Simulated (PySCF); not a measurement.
## Electronic structure of C$_{3}$H$_{13}$BO$_{2}$Si$_{3}$ in real space

Input file:

```
{"job": {"kind": "nmr", "xc": "PBE0", "basis": "pcSseg-1"}, "charge": 0, "multiplicity": 1}
C     -1.567146     0.616787     1.308884
C     -1.785501     0.258808    -0.160889
C     -2.723984    -0.936363    -0.283206
Si    -0.135792    -0.109377    -1.060345
O      0.682358     1.322202    -1.024701
B      1.844217     1.853179    -0.670684
Si     3.250152     0.701266     0.106372
O      2.619015    -0.822042     0.176429
Si     1.251924    -1.668580    -0.071425
H     -2.514755     0.851469     1.793818
H     -0.915918     1.484613     1.399991
H     -1.110341    -0.214343     1.844687
H     -2.269564     1.113939    -0.644806
H     -3.680044    -0.731104     0.196972
H     -2.910861    -1.171904    -1.328309
H     -2.288713    -1.815240     0.189022
H     -0.378575    -0.213556    -2.512511
H      1.948067     3.020248    -0.848348
H      4.484059     0.486638    -0.664654
H      3.641072     0.956354     1.503258
H      1.672118    -2.795590    -0.911674
H      0.877801    -2.168018     1.260489
```

Command:

```sh
OMP_NUM_THREADS=1 python probes_run.py task.json out
```

Geometry: GFN2-xTB.

These are results of PBE0/pcSseg-1, SCF density, gas phase, non-relativistic (PySCF), not measurements.

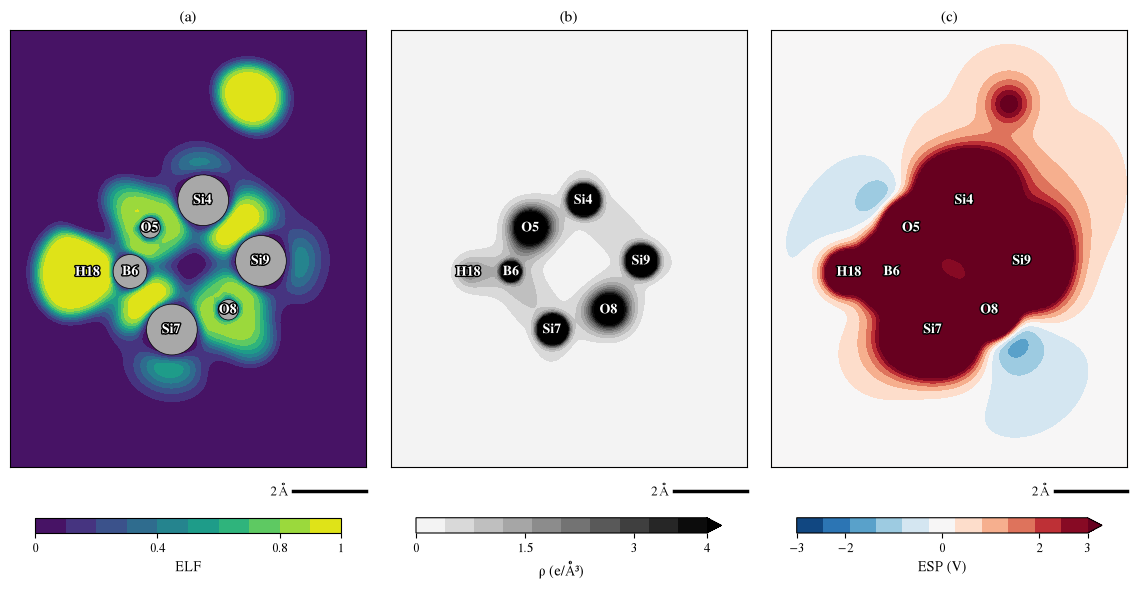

Figure 1. (a) ELF; (b) total electron density; (c) electrostatic potential on the plane of atoms O5, Si4 and Si9. Grey discs cover the atomic cores in the ELF map.

> What do the fields say about this system?

The section cuts through Si, O, B and H sites.
B–O (1.33 Å): ρ is about 2.2 e/Å³ halfway; the ELF peaks at about 0.90 between the atoms: a short, strongly polar bond.
Si–O (1.63 Å): ρ is about 1.1 e/Å³ halfway; the ELF peaks at about 0.85 between the atoms, as expected for a polar covalent bond.
Si–B (1.98 Å): ρ at the midpoint is about 0.87 e/Å³; the ELF peaks at about 1 between the atoms (a covalent bond).
Si–Si (2.31 Å): the density is about 0.7 e/Å³ at the midpoint; the ELF peaks at about 1 between the atoms: localised, covalent bonding.
The ELF also peaks beside O8 and O5, away from the bonds: lone-pair regions.
In this plane, outside the dense part of the molecule, the potential is most negative (−1.6 V) near O8.

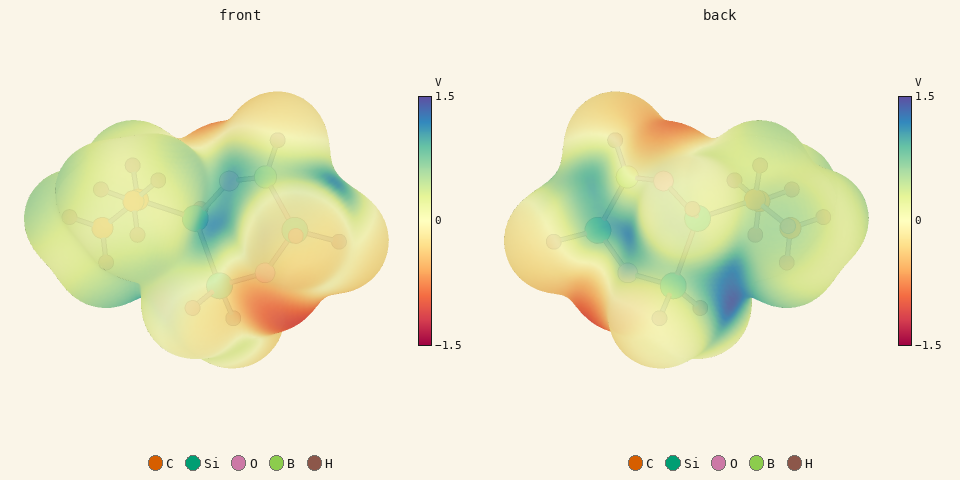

Figure 2. The electrostatic potential painted on the density surface at 0.001 e/bohr³, seen from the front and from behind; red is negative and blue positive.

> Where is the surface potential most negative and most positive?

The most negative region (about −1.0 V, or −23 kcal/mol for a unit charge) lies over O8, the most positive (about +1.3 V, or +30 kcal/mol for a unit charge) over Si9.

> How polar is the molecule by this calculation?

Its dipole moment is 2.09 D.

The PBE0/pcSseg-1 NMR shielding run behind this (22 atoms in its input) took 2 min on one thread of Arm Neoverse N1, with a peak memory of 1.1 GiB. The host was shared with other jobs.
